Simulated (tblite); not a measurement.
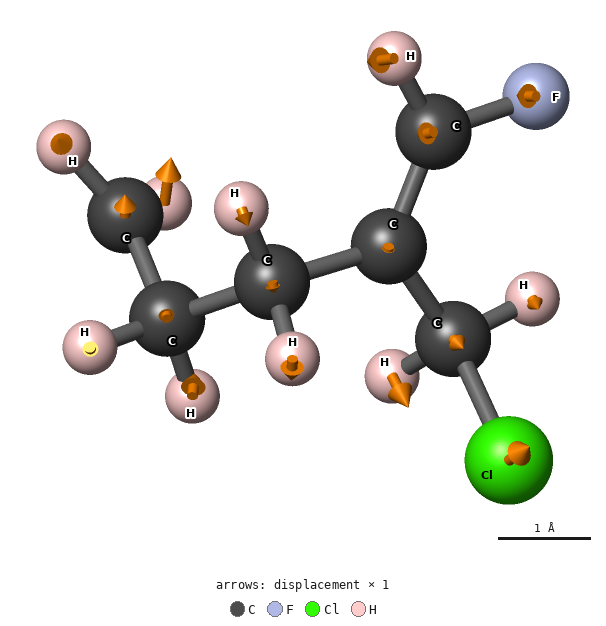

A relaxation of C6H9ClF (multiplicity 2). The starting structure is drawn; orange arrows show the displacements, at their true length. The two geometries are superimposed by the best rigid fit.

Style: ball-and-stick. Shown face on.

Method: GFN2-xTB geometry optimisation, gas phase (tblite 0.8.0). 

Question: What happened in the run?

Answer: After 101 geometry steps the energy has fallen by 12.3 kJ/mol. The largest move after the best rigid fit is that of an H atom, 0.60 Å. Largest moves by element: H 0.60 Å, Cl 0.49 Å, F 0.35 Å, C 0.30 Å. Some distances before and after: C–C 1.510 → 1.466 Å, C–C 1.525 → 1.565 Å, C–Cl 1.769 → 1.799 Å, C–C 1.353 → 1.327 Å. Among the angles between lasting bonds that change: H–C–H 104.7° → 108.9°, C–C–C 115.6° → 111.6°, C–C–H 111.2° → 107.6°. Among other motions, groups turn about C–C by about 20°. The run took 0.54 s on 1 thread of Arm Neoverse V2, with other jobs on the host.
